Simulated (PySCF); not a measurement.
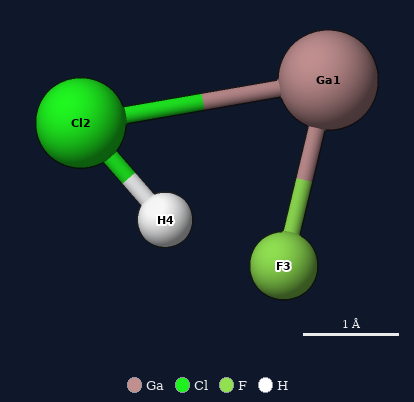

The structure (ball-and-stick view, seen on its broad side; atoms are numbered from 1 in the order of the input). Sticks mark near contacts.

**NMR shielding calculation, with input and output: GaHClF**

System: GaHClF.
Method: GIAO PBE0/pcSseg-1 NMR shielding, non-relativistic, gas phase (PySCF 2.14.0).

The geometry comes from this level: GFN2-xTB, proton held. Figures and captions count atoms from 1; the log counts them from 0 in places.

### The input
```
{"job": {"kind": "nmr", "xc": "PBE0", "basis": "pcSseg-1", "pop": false, "iso": false}, "charge": 0, "multiplicity": 1, "parts": [{"atoms": "0-1", "charge": 0, "multiplicity": 1}, {"atoms": "2-3", "charge": 0, "multiplicity": 1}]}
Ga    -1.065590    -0.636260    -0.965900
Cl     0.830860    -0.560770     0.895550
F     -0.478740    -2.458960    -0.336480
H      0.339620    -1.737050     0.446820
```

The first line tells a small driver script what to run in PySCF; the rest is the geometry in Å.

Machine: 1 CPU thread, shared host.

Launch command:
```bash
OMP_NUM_THREADS=1 python <driver script> task.json out
```

### Log
```
coarse grid: 21504 points
cycle   1  E = -2484.7072115315  dE = -5.489e-01  |g| = 1.052e+00  |ddm| = 1.526e+00
cycle   2  E = -2484.4388437586  dE =  2.684e-01  |g| = 1.667e+00  |ddm| = 1.538e+00
cycle   3  E = -2484.8094704358  dE = -3.706e-01  |g| = 3.214e-01  |ddm| = 1.025e+00
cycle   4  E = -2484.8251945748  dE = -1.572e-02  |g| = 6.943e-02  |ddm| = 2.280e-01
cycle   5  E = -2484.8257169585  dE = -5.224e-04  |g| = 8.097e-03  |ddm| = 5.156e-02
cycle   6  E = -2484.8257268173  dE = -9.859e-06  |g| = 2.936e-03  |ddm| = 7.621e-03
final grid: 42016 points
cycle   7  E = -2484.8256989718  dE = -3.537e-07  |g| = 2.864e-03  |ddm| = 5.037e-03
cycle   8  E = -2484.8256989767  dE = -4.950e-09  |g| = 2.973e-03  |ddm| = 4.921e-03
cycle   9  E = -2484.8257006567  dE = -1.680e-06  |g| = 4.500e-04  |ddm| = 2.418e-03
cycle  10  E = -2484.8257006897  dE = -3.302e-08  |g| = 4.305e-05  |ddm| = 2.868e-04
cycle  11  E = -2484.8257006902  dE = -4.420e-10  |g| = 6.315e-06  |ddm| = 4.200e-05
```

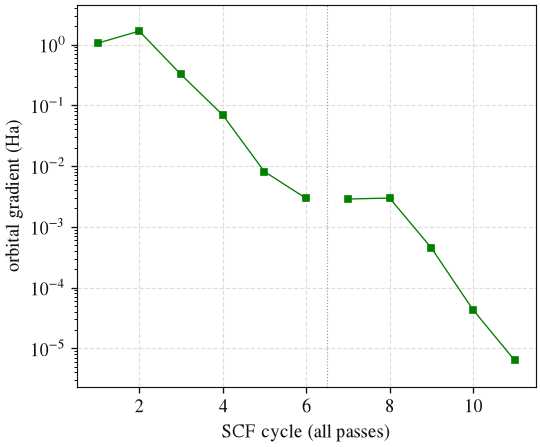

Convergence of the self-consistent field: orbital gradient against the SCF cycle. The dotted line marks the change from a coarse to the final integration grid. The first 6 cycles use a coarse grid, the final grid takes over at cycle 7, and the field converges after 11 cycles in all.

```
converged SCF energy = -2484.8257006902

GIAO shielding tensors (ppm)
atom      isotropic    diamagn.    paramagn.     s11        s22        s33       span
  0 Ga    2088.388    2636.791    -548.403   1886.992   1966.658   2411.513    524.521
  1 Cl     749.683    1147.833    -398.150    539.155    744.572    965.321    426.166
  2 F      138.083     479.310    -341.227     78.019     84.406    251.826    173.807
  3 H       16.951      22.540      -5.590     -0.714      7.211     44.354     45.069
```

### Key numbers

- outcome: converged
- total energy: −2484.825701 hartree
- HOMO: −8.02 eV
- LUMO: −1.82 eV
- dipole moment: 2.32 D
- isotropic shielding, Ga: 2088.4 ppm
- isotropic shielding, Cl: 749.7 ppm
- isotropic shielding, F: 138.1 ppm
- isotropic shielding, H: 17.0 ppm
- wall time: 2.9 s
- peak memory: 0.47 GiB

### Remarks

Spin–orbit coupling is left out, which matters for the heavy atoms.

Hardware: one thread of Arm Neoverse V1. The machine was shared with other jobs.
